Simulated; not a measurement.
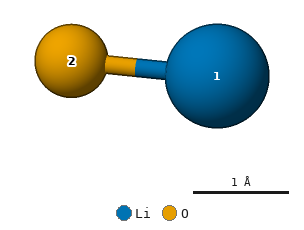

This is the input geometry for a relaxation of LiO (multiplicity 2) (coarse preliminary run). A ball-and-stick model, seen at a tilt.

The start comes from a force field.

These are results of UKS PBE-D4/def2-SVP, not measurements.

Input
```yaml
crystal:
  periodic: [false, false, false]
  atoms:
    - {symbol: Li, position_ang: [0.000000, 0.000000, 0.000000]}
    - {symbol: O, position_ang: [0.000000, 0.000000, 1.565800]}
basis:
  gaussian: {orbitals: def2-SVP}
magnetization: {spin_polarized: true, initial_magnetization: 1}
hamiltonian: {xc: pbe, dispersion: d4}
relax: {f_tol: 0.03, max_steps: 200}
```

Command:
```bash
dft run in.yaml --threads 2 --pin off --events-out ev --progress --plain --max-ram 20480MiB --backend cpu
```

Question: Where does the relaxation end?

Answer: The energy falls by 2.04 kcal/mol in 3 geometry steps. Largest force component: 1.8 eV/Å at the start, 0.0031 eV/Å at the end. The largest moves after the best rigid fit, 0.054 Å, are those of Li1 and O2. Largest moves by element: Li 0.054 Å, O 0.054 Å. Some distances before and after: Li1–O2 1.566 → 1.674 Å.

Step by step:

```csv
step,"E − E(0), kcal/mol","largest force component, eV/Å"
0,0.00,1.7953
1,-1.45,0.8906
2,-2.03,0.1283
3,-2.04,0.0031
```

The structure at the end:

```xyz
2

Li    0.0000    0.0000   -0.0539
O     0.0000    0.0000    1.6197
```

The end point in the same view:

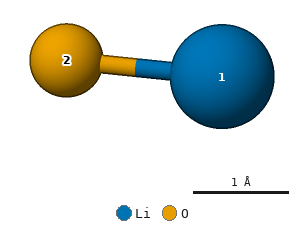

Time and hardware: the run behind this (2 atoms in its input) needed 2.5 s of wall time on 2 threads of AMD EPYC 7R13. The host was shared, so the time is rough. The program was a development build.
